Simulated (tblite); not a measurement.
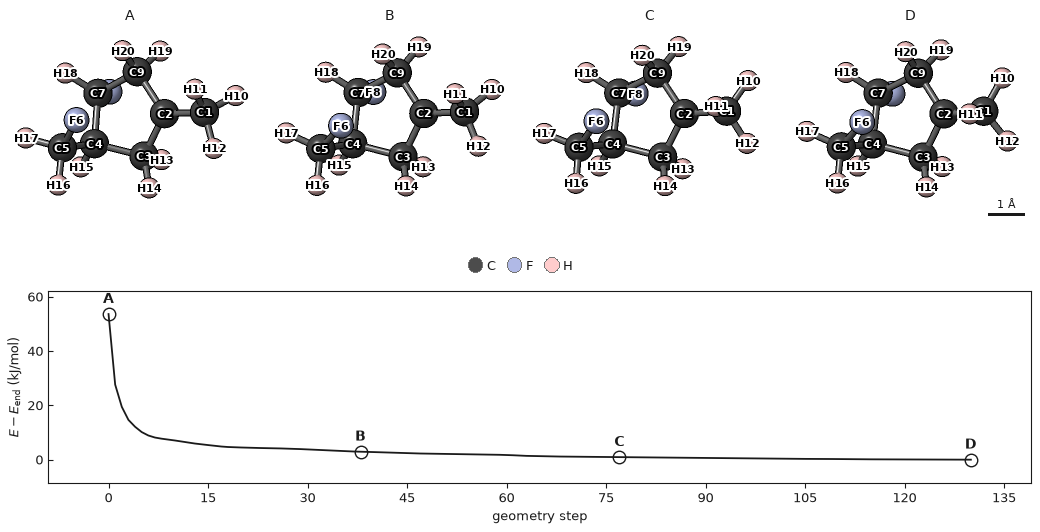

Frames of a relaxation of C7H11F2 (charge +1), marked on the history of the run. The picture is a ball-and-stick view, seen at a tilt.

Computed with GFN2-xTB geometry optimisation, gas phase (tblite 0.8.0). 

> What happens along the run?

Over 130 geometry steps the energy falls by 53.6 kJ/mol. The largest moves after the best rigid fit, 0.73 Å, are those of H10 and H11. Largest moves by element: H 0.73 Å, F 0.17 Å, C 0.12 Å. Near-neighbour distances that change, for instance: C3–C4 1.476 → 1.541 Å, C2–C9 1.517 → 1.458 Å, C1–H10 1.138 → 1.089 Å, C1–C2 1.486 → 1.439 Å. Among the angles between lasting bonds that change: H11–C1–H12 114.5° → 105.1°, H19–C9–H20 113.3° → 104.9°, H16–C5–H17 102.8° → 109.9°. Among other motions, torsion angles change about C1–C2 by about 45°. From step 0 to 38: H13 moves most (0.30 Å), energy −50.7 kJ/mol. From step 38 to 77: H12 moves most (0.42 Å), energy −2.01 kJ/mol. From step 77 to 130: H10 moves most (0.32 Å), energy −0.93 kJ/mol.

| step | E − E(0), kJ/mol |
| --- | --- |
| 0 | 0.00 |
| 1 | -25.99 |
| 2 | -34.17 |
| 3 | -38.98 |
| 4 | -41.51 |
| 5 | -43.46 |
| 6 | -44.72 |
| 7 | -45.48 |
| 8 | -45.90 |
| 9 | -46.23 |
| 10 | -46.56 |
| 16 | -48.52 |
| 23 | -49.34 |
| 29 | -49.74 |
| 35 | -50.43 |
| 42 | -50.97 |
| 48 | -51.40 |
| 54 | -51.63 |
| 61 | -52.00 |
| 67 | -52.43 |
| 73 | -52.59 |
| 79 | -52.74 |
| 86 | -52.87 |
| 92 | -53.05 |
| 98 | -53.23 |
| 105 | -53.34 |
| 111 | -53.44 |
| 117 | -53.52 |
| 124 | -53.60 |
| 130 | -53.63 |
